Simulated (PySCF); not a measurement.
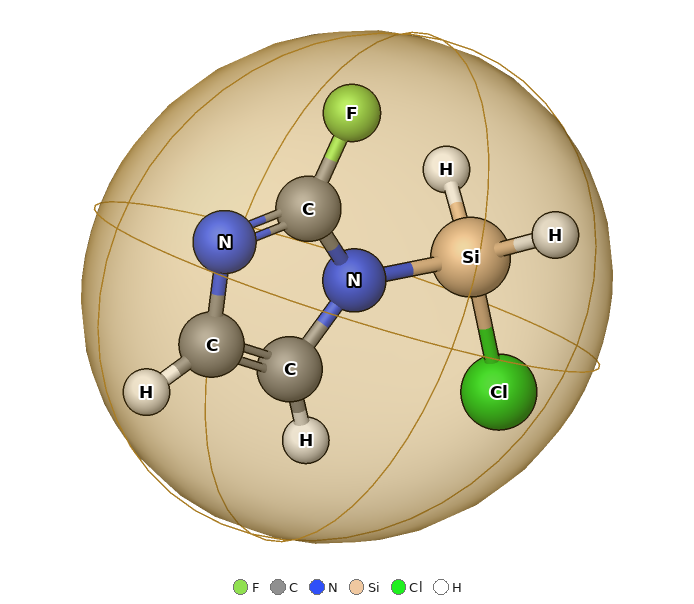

The ellipsoid shows the static dipole polarisability: its half-axes are proportional to the principal values. The geometry was computed by an optimisation with GFN2-xTB. No frequency run is at hand to confirm it as a minimum. Level of theory: ωB97X-D/def2-SVPD (PySCF 2.14.0).

**How large and how anisotropic is the polarisability?**

Principal values 59.0, 85.4, 98.9 bohr³; mean 81.1 bohr³ (12.02 Å³); anisotropy 35.1 bohr³, so the longest axis is 1.68 times the shortest.

The geometry is semi-empirical. Around Si such bond lengths and angles can be off by a tenth of an ångström or more and by several degrees, and values that hang on the shape move with them.

Cost: the TDDFT wB97X-D/def2-SVPD run behind this (12 atoms in its input) took 44 s of wall time on one thread of Arm Neoverse V1, with a peak memory of 0.88 GiB. The host was shared, so the time is rough.
